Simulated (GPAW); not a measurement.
# Near-edge structure at the S K edge of ZrS (Fm-3m)

What does one-electron theory with a core hole give for the S K edge of ZrS (Fm-3m)?

Program: GPAW 26.7.0. Level of theory: X-ray absorption from dipole matrix elements to empty bands, plane-wave PAW LDA. Results are calculated unless marked as measured.

The database entry behind the starting cell differs from later determinations by our own check (an axis about 1.9 % long against later determinations), so it need not match the best structure at ambient conditions.

**1. Set-up**

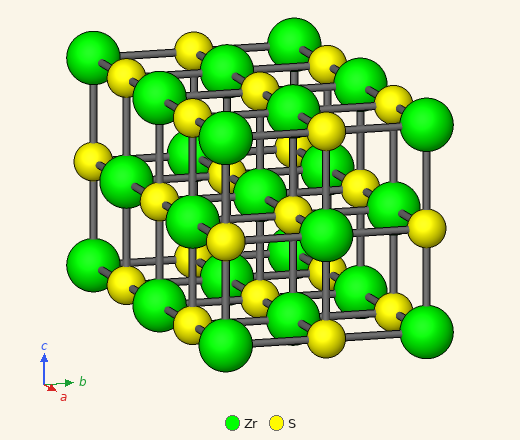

The starting structure, seen slightly off an axis (zirconium green, sulfur yellow). 2×1×1 cells are drawn. This picture shows the conventional cell, with its axes. Some periodic images of atoms are drawn too.

**2. Ground state of the crystal**

The ground state comes first: it tells whether the system has a gap, which decides how the excited electron is treated.

Input file scf.py:

```python
import numpy as np
from ase import Atoms
from ase.parallel import parprint, paropen
from gpaw import GPAW, PW, FermiDirac, Mixer, MixerDif, setup_paths
from gpaw.test import gen
setup_paths.insert(0, '.')
gen('S', name='nch1s', xcname='LDA', corehole=(1, 0, 0), write_xml=True)
from gpaw.mpi import world
world.barrier()

atoms = Atoms('ZrS',
    cell=[[0, 2.625, 2.625],
     [2.625, 0, 2.625],
     [2.625, 2.625, 0]],
    scaled_positions=[[0, 0, 0],
     [0.5, 0.5, 0.5]],
    pbc=True)
atoms.calc = calc = GPAW(legacy_gpaw=True, mode=PW(430), xc='LDA', setups={1: 'nch1s'},
    kpts={'size': (8, 8, 8), 'gamma': True}, occupations=FermiDirac(0.05),
    charge=0, mixer=Mixer(0.1, 5, 50), maxiter=150,
    convergence={'density': 0.0001}, txt='scf.txt')
energy = atoms.get_potential_energy() + calc.get_reference_energy()
ef = calc.get_fermi_level()
out = dict(energy=energy, fermi=ef, forces=atoms.get_forces().tolist())
parprint(f'all-electron energy {energy:.4f} eV, Fermi level {ef:.4f} eV')
ev = np.array([[calc.get_eigenvalues(k, s) for k in range(len(calc.get_ibz_k_points()))] for s in range(calc.get_number_of_spins())])
out['homo'], out['lumo'], out['counts'] = ev[ev < ef].max(), ev[ev > ef].min(), sorted(set((ev < ef).sum((0, 2)).tolist()))
out['filled'] = (ev[:, 0] < ef).sum(1).tolist()
import json
with paropen('out.json', 'w') as f:
    json.dump(out, f)
```

On the command line:

```console
> OMP_NUM_THREADS=1 mpirun -n 4 gpaw python scf.py
```

Numbers of over 12 decimals in the logs are rounded to 6 here.

Log:

```text
Input parameters:
  convergence: {density: 0.0001}
  kpts: {gamma: True,
         size: (8, 8, 8)}
  maxiter: 150
  mixer: {backend: pulay,
          beta: 0.1,
          method: separate,
          nmaxold: 5,
          weight: 50}
  mode: {ecut: 430.0,
         name: pw}
  occupations: {fixmagmom: False,
                name: fermi-dirac,
                width: 0.05}
  setups: {1: nch1s}

Initialize ...

[... PAW data sets ...]

Reference energy: -108611.146639  # eV

Spin-paired calculation

[... convergence settings ...]
Symmetries present (total): 48
  [... symmetry matrices ...]

512 k-points: 8 x 8 x 8 Monkhorst-Pack grid + [1/16,1/16,1/16]
29 k-points in the irreducible part of the Brillouin zone
       k-points in crystal coordinates                weights
   0:     0.00000000    0.00000000    0.00000000          1/512
   1:     0.12500000    0.12500000    0.00000000          6/512
   2:     0.12500000    0.12500000    0.12500000          8/512
   3:     0.25000000    0.12500000    0.12500000         12/512
   4:     0.25000000    0.25000000    0.00000000          6/512
   5:     0.25000000    0.25000000    0.12500000         24/512
   6:     0.25000000    0.25000000    0.25000000          8/512
   7:     0.37500000    0.25000000   -0.37500000         24/512
   8:     0.37500000    0.25000000    0.12500000         24/512
   9:     0.37500000    0.25000000    0.25000000         24/512
          ...
  28:     0.50000000    0.50000000    0.50000000          4/512

Wave functions: Plane wave expansion
  Cutoff energy: 430.000 eV
  Number of coefficients (min, max): 722, 754
  Pulay-stress correction: 0.000000 eV/Ang^3 (de/decut=0.000000)
  Using FFTW library
  Wavefunction extrapolation:
    Improved wavefunction reuse through dual PAW basis

Occupation numbers: Fermi-Dirac:
  width: 0.0500  # eV

Eigensolver
   Davidson(niter=2)

Densities:
  Coarse grid: 18*18*18 grid
  Fine grid: 36*36*36 grid
  Total Charge: 0.000000

Density mixing:
  Method: separate
  Backend: pulay
  Linear mixing parameter: 0.1
  old densities: 5
  Width of damping distribution: 1.1
  Damping of long wavelength oscillations: 50

[... Hamiltonian set-up ...]
Number of atoms: 2
Number of atomic orbitals: 17
Number of bands in calculation: 15
Number of valence electrons: 18
Bands to converge: occupied

... initialized

Initializing position-dependent things.

Density initialized from atomic densities
Creating initial wave functions:
  15 bands from LCAO basis set

               S

       Zr

Atomic positions and initial magnetic moments

Positions:
   0 Zr     0.000000    0.000000    0.000000    ( 0.0000,  0.0000,  0.0000)
   1 S      2.625000    2.625000    2.625000    ( 0.0000,  0.0000,  0.0000)

Unit cell:
           periodic     x           y           z      points  spacing
  1. axis:    yes    0.000000    2.625000    2.625000    18     0.1684
  2. axis:    yes    2.625000    0.000000    2.625000    18     0.1684
  3. axis:    yes    2.625000    2.625000    0.000000    18     0.1684

  Lengths:   3.712311   3.712311   3.712311
  Angles:   60.000000  60.000000  60.000000

Effective grid spacing dv^(1/3) = 0.1837

iter:   1   -16.010145
iter:   2   -16.036505   -0.89  -1.42
iter:   3   -15.975874   -1.52  -1.47
iter:   4   -15.973289   -2.89  -1.81
iter:   5   -15.980794c  -2.78  -1.81
iter:   6   -15.976144c  -2.56  -2.16
iter:   7   -15.976741c  -3.46  -2.73
iter:   8   -15.974848c  -3.69  -2.63
iter:   9   -15.974529c  -3.65  -3.03
iter:  10   -15.974538c  -4.78  -3.84
iter:  11   -15.974555c  -5.36  -3.83
iter:  12   -15.974546c  -6.53  -3.90
iter:  13   -15.974544c  -6.79  -4.16c
iter:  14   -15.974541c  -6.51  -4.27c
iter:  15   -15.974541c  -7.14  -5.15c
iter:  16   -15.974541c  -7.92c -4.86c

Converged after 16 iterations.

Dipole moment: (0.000000, -0.000000, 0.000000) |e|*Ang

Energy contributions relative to reference atoms: (reference = -108611.146639)

Kinetic:         +4.968752
Potential:       -5.128169
External:        +0.000000
XC:             -16.069969
Entropy (-ST):   -0.010585
Local:           +0.260136
SIC:             +0.000000
--------------------------
Free energy:    -15.979834
Extrapolated:   -15.974541

Showing only first 2 kpts
 Kpt  Band  Eigenvalues  Occupancy
  0     7      7.48984    2.00000
  0     8      9.62621    2.00000
  0     9      9.62621    2.00000
  0    10      9.62621    2.00000

  1     7      7.07110    2.00000
  1     8      9.21623    2.00000
  1     9     10.44441    1.99998
  1    10     10.56795    1.99982

Fermi level: 11.03324

No gap
No difference between direct/indirect transitions

Forces in eV/Ang:
  0 Zr    0.00000   -0.00000   -0.00000
  1 S    -0.00000    0.00000    0.00000
Scalar-relativistic atomic LDA calculation for S (Sulfur, Z=16)
Core hole in 1s state (1s occupation: 2.0)
450 radial gridpoints.
|------------------------------------------------|
|------------------------------------------------|
[... the atom generator's iteration count ...]

Energy contributions:
-------------------------
Kinetic:     +398.923399
XC:           -24.210329
Potential:   -772.509196
-------------------------
Total:       -397.796126

state      eigenvalue         ekin         rmax
-----------------------------------------------
1s^2.0 :   -88.078630   121.519046        0.063
2s^2.0 :    -7.745453    18.438857        0.389
2p^6.0 :    -5.751715    17.606302        0.325
3s^2.0 :    -0.634959     2.788351        1.406
3p^4.0 :    -0.261139     1.948270        1.598
-----------------------------------------------
(units: Bohr and Hartree)

Generating PAW setup
Kinetic energy of the core from tauc = 386.637961
Cutoffs:
rc(s)=1.840
rc(p)=1.850
rc(d)=1.700
rc(vbar)=1.720
rc(comp)=1.430
rc(nct)=1.850

Kinetic energy of the core states: 385.553617
Charge: 0.0
Core electrons: 10.0
Valence electrons: 6.0
Pseudo-core charge: 0.059824
Shape function alpha=4.890
Pseudo-electron charge 6.430847
state    eigenvalue         norm
--------------------------------
3s(2) :    -0.634959     1.191395
*s    :     0.365041
3p(4) :    -0.261139     0.997058
*p    :     0.738861
*d    :     0.000000
--------------------------------

Diagonalizing with gridspacing h=0.050

state   all-electron     PAW
-------------------------------
3s:      -0.634959    -0.635587
3p:      -0.261139    -0.261554
*d:                    0.043150
*f:                    0.074695
-------------------------------
all-electron energy -108627.1212 eV, Fermi level 11.0332 eV
```

The job ended after 4.8 s (4 MPI ranks of Arm Neoverse V2, shared host; peak memory 0.16 GiB; 19 s of CPU time).

The mesh shows no gap, so the system is treated as a metal and the core electron is put at the Fermi level (neutral cell).

**3. Spectrum without a core hole, S atom 2**

This cheap baseline ignores the attraction of the hole: it shows the absorber's empty states as they are in the ground state. The data set with a hole of occupation 0 only carries the core orbital.

The absorber has 6 Zr at 2.62 Å (octahedral, site symmetry m-3m).

Input file xas.py:

```python
import numpy as np
from ase import Atoms
from ase.parallel import parprint, paropen
from gpaw import GPAW, PW, FermiDirac, Mixer, MixerDif, setup_paths
from gpaw.test import gen
setup_paths.insert(0, '.')
gen('S', name='nch1s', xcname='LDA', corehole=(1, 0, 0), write_xml=True)
from gpaw.mpi import world
world.barrier()

atoms = Atoms('ZrS',
    cell=[[0, 2.625, 2.625],
     [2.625, 0, 2.625],
     [2.625, 2.625, 0]],
    scaled_positions=[[0, 0, 0],
     [0.5, 0.5, 0.5]],
    pbc=True)
atoms.calc = calc = GPAW(legacy_gpaw=True, mode=PW(430), xc='LDA', setups={1: 'nch1s'},
    kpts={'size': (11, 11, 11), 'gamma': True}, occupations=FermiDirac(0.1),
    charge=0, mixer=Mixer(0.1, 5, 50), maxiter=150,
    convergence={'density': 0.0001}, txt='scf.txt')
energy = atoms.get_potential_energy() + calc.get_reference_energy()
ef = calc.get_fermi_level()
out = dict(energy=energy, fermi=ef, forces=atoms.get_forces().tolist())
parprint(f'all-electron energy {energy:.4f} eV, Fermi level {ef:.4f} eV')
ev = np.array([[calc.get_eigenvalues(k, s) for k in range(len(calc.get_ibz_k_points()))] for s in range(calc.get_number_of_spins())])
out['homo'], out['lumo'], out['counts'] = ev[ev < ef].max(), ev[ev > ef].min(), sorted(set((ev < ef).sum((0, 2)).tolist()))
out['filled'] = (ev[:, 0] < ef).sum(1).tolist()

from ase.units import Ha
from gpaw.xas import dipole_matrix_elements
nb = int(calc.get_number_of_electrons() / 2) + 30
top = nb
nscf = calc.fixed_density(kpts={'size': (10, 10, 10), 'gamma': True},
    convergence={'eigenstates': 1.0}, txt='nscf.txt')
nscf.diagonalize_full_hamiltonian(nbands=nb)
cell = atoms.cell.array
ops = [cell.T @ U.T @ np.linalg.inv(cell.T) for U in nscf.wfs.kd.symmetry.op_scc]
E = np.arange(-25, 34, 0.1)
fwhm = np.interp(E, [4, 25], [0.9, 3.5])
Y, X, zero, highest = 0, 0, 1e9, 1e9
for spin in range(nscf.get_number_of_spins()):
    wfs = nscf.wfs
    A = dipole_matrix_elements(wfs.setups[1])
    eps = np.zeros((wfs.kd.nibzkpts, nb))
    d = np.zeros((3, A.shape[1], wfs.kd.nibzkpts, nb), complex)
    for kpt in wfs.kpt_u:
        if kpt.s == spin and 1 in kpt.P_ani:
            eps[kpt.k] = kpt.eps_n * Ha
            d[:, :, kpt.k] = (kpt.weight * wfs.nspins / 2) ** 0.5 * np.inner(A, kpt.P_ani[1])
    world.sum(eps)
    world.sum(d)
    T = np.einsum('amkn,bmkn->abkn', d, d.conj()).real
    T = sum(np.einsum('ai,ijkn,bj->abkn', R, T, R) for R in ops) / len(ops)
    empty = eps > ef
    zero, highest = min(zero, eps[empty].min()), min(highest, eps[:, top - 1].min())
    lines = [(eps, T, empty)] if spin == 0 else lines + [(eps, T, empty)]
for eps, T, empty in lines:
    f = np.einsum('aakn->akn', T).reshape(3, -1)
    x = eps.ravel() - zero
    w = np.interp(x, E, fwhm) / 2.35482
    g = np.exp(-0.5 * ((E[:, None] - x) / w) ** 2) / (w * (2 * np.pi) ** 0.5)
    Y = Y + (f * empty.ravel()) @ g.T
    X = X + (f * ~empty.ravel()) @ g.T
out.update(E=E.round(2).tolist(), xas=Y.tolist(), xes=X.tolist(), zero=zero, valid=highest - zero, nk=len(eps), nb=nb)
for i in range(0, len(E), 10):
    parprint(f'{E[i]:7.2f}', *(f'{v:10.3e}' for v in Y[:, i]))
import json
with paropen('out.json', 'w') as f:
    json.dump(out, f)
```

On the command line:

```console
> OMP_NUM_THREADS=1 mpirun -n 4 gpaw python xas.py
```

Log:

```text
Input parameters:
  convergence: {density: 0.0001}
  kpts: {gamma: True,
         size: (11, 11, 11)}
  maxiter: 150
  mixer: {backend: pulay,
          beta: 0.1,
          method: separate,
          nmaxold: 5,
          weight: 50}
  mode: {ecut: 430.0,
         name: pw}
  occupations: {fixmagmom: False,
                name: fermi-dirac,
                width: 0.1}
  setups: {1: nch1s}

Initialize ...

[...]
*p    :     0.738861
*d    :     0.000000
--------------------------------

Diagonalizing with gridspacing h=0.050

state   all-electron     PAW
-------------------------------
3s:      -0.634959    -0.635587
3p:      -0.261139    -0.261554
*d:                    0.043150
*f:                    0.074695
-------------------------------
all-electron energy -108627.1156 eV, Fermi level 10.9782 eV
[...]
32.00  3.076e-06  3.076e-06  3.076e-06
  33.00  2.574e-06  2.574e-06  2.574e-06
[key lines of the parts left out:]
Converged after 16 iterations.
Dipole moment: (-0.000000, -0.000000, -0.000000) |e|*Ang
Free energy:    -15.994700
Fermi level: 10.97818
```

Elapsed: 24 s, on 4 MPI ranks; peak memory 0.24 GiB; 95 s of CPU time.

The S K spectrum, S atom 2, no core hole (energy from the lowest empty level; intensity scaled to a mean of 1 over the first 20 eV):

```
E (eV)  intensity
  -2.0       0.00
  -0.5       0.08
   1.0       0.96
   2.5       1.06
   4.0       0.92
   5.5       1.30
   7.0       1.73
   8.5       1.66
  10.0       0.87
  11.5       0.73
  13.0       0.88
  14.5       0.60
  16.0       0.68
  17.5       0.88
  19.0       0.82
  20.5       0.62
  22.0       0.63
  23.5       0.68
  25.0       0.70
  26.5       0.92
  28.0       1.32
  29.5       1.45
  31.0       1.17
```

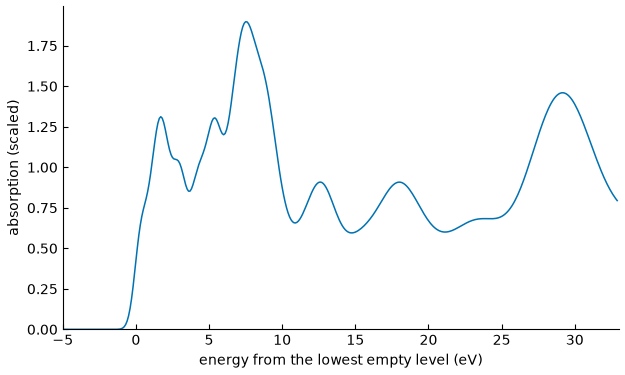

The S K edge, S atom 2, no core hole: main maxima at 1.7, 5.4 and 7.5 eV.

Main maxima below 24 eV (height): 1.7 eV (1.31), 5.4 eV (1.30), 7.5 eV (1.90), 12.6 eV (0.91) and 18.0 eV (0.91). A K edge sees empty p states; the first features are S p mixed into the empty d states of the Zr neighbours, and the broad ones above probably into the cations' higher empty bands.

The same matrix elements for filled bands give the S K emission of S atom 2 (ground-state approximation; energy from the lowest empty level, largest value 1):

```csv
E (eV),emission
-24.0,0.00
-22.5,0.00
-21.0,0.00
-19.5,0.00
-18.0,0.00
-16.5,0.00
-15.0,0.00
-13.5,0.00
-12.0,0.00
-10.5,0.00
-9.0,0.00
-7.5,0.19
-6.0,0.80
-4.5,0.36
-3.0,0.01
-1.5,0.04
0.0,0.03
1.5,0.00
3.0,0.00
```

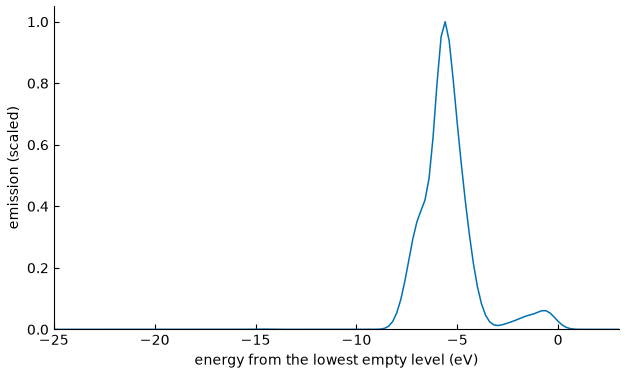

X-ray emission from the filled bands.

Emission maxima: -5.6 eV (1.00).

**4. Reference energy of the supercell**

The photon energy needs a difference of total energies, so the cell and mesh of the coming hole run are first run without a hole.

scf.py, as its differences from that of step 2:

```diff
@@ -10,11 +10,25 @@
 
-atoms = Atoms('ZrS',
-    cell=[[0, 2.625, 2.625],
-     [2.625, 0, 2.625],
-     [2.625, 2.625, 0]],
+atoms = Atoms('Zr8S8',
+    cell=[[0, 5.25, 5.25],
+     [5.25, 0, 5.25],
+     [5.25, 5.25, 0]],
     scaled_positions=[[0, 0, 0],
-     [0.5, 0.5, 0.5]],
+     [0, 0, 0.5],
+     [0, 0.5, 0],
+     [0.5, 0, 0],
+     [0, 0.5, 0.5],
+     [0.5, 0, 0.5],
+     [0.5, 0.5, 0],
+     [0.5, 0.5, 0.5],
+     [0.25, 0.25, 0.25],
+     [0.25, 0.25, 0.75],
+     [0.25, 0.75, 0.25],
+     [0.75, 0.25, 0.25],
+     [0.25, 0.75, 0.75],
+     [0.75, 0.25, 0.75],
+     [0.75, 0.75, 0.25],
+     [0.75, 0.75, 0.75]],
     pbc=True)
-atoms.calc = calc = GPAW(legacy_gpaw=True, mode=PW(430), xc='LDA', setups={1: 'nch1s'},
-    kpts={'size': (8, 8, 8), 'gamma': True}, occupations=FermiDirac(0.05),
+atoms.calc = calc = GPAW(legacy_gpaw=True, mode=PW(430), xc='LDA', setups={8: 'nch1s'},
+    kpts={'size': (4, 4, 4), 'gamma': True}, occupations=FermiDirac(0.1),
     charge=0, mixer=Mixer(0.1, 5, 50), maxiter=150,
```

On the command line:

```console
> OMP_NUM_THREADS=1 mpirun -n 4 gpaw python scf.py
```

Log:

```text
Input parameters:
  convergence: {density: 0.0001}
  kpts: {gamma: True,
         size: (4, 4, 4)}
  maxiter: 150
  mixer: {backend: pulay,
          beta: 0.1,
          method: separate,
          nmaxold: 5,
          weight: 50}
  mode: {ecut: 430.0,
         name: pw}
  occupations: {fixmagmom: False,
                name: fermi-dirac,
                width: 0.1}
  setups: {8: nch1s}

Initialize ...

[...]
3s(2) :    -0.634959     1.191395
*s    :     0.365041
3p(4) :    -0.261139     0.997058
*p    :     0.738861
*d    :     0.000000
--------------------------------

Diagonalizing with gridspacing h=0.050

state   all-electron     PAW
-------------------------------
3s:      -0.634959    -0.635587
3p:      -0.261139    -0.261554
*d:                    0.043150
*f:                    0.074695
-------------------------------
all-electron energy -869016.9601 eV, Fermi level 11.0118 eV
[key lines of the parts left out:]
Converged after 18 iterations.
Dipole moment: (-0.000004, -0.000004, -0.000004) |e|*Ang
Free energy:   -127.975242
Fermi level: 11.01181
```

Wall time 46 s (4 MPI ranks); peak memory 0.34 GiB.

Reference energy: -869016.960 eV with the cores included.

(Part 1 of 3 ends here.)

[Banner, clock and machine lines of the logs are left out without a mark of their own.]

[Logs are printed without paths, hosts, clocks, repeated set-up lines and the standing remarks that a program may print on its own settings, such as how far it seeks lower states.]

[Hosts, paths, dates, database ids (printed as entryN), source tags and the programs' standing remarks are cut or masked in the printed files.]

[Lists of maxima count a maximum above −3 eV only where it reaches 4 % of the highest in the window and stands out from its surroundings by 2 % of it (1.5 % where it reaches 55 %); shoulders and weaker maxima are passed over, and of the rest the first, up to two pre-edge ones and the few strongest are named.]
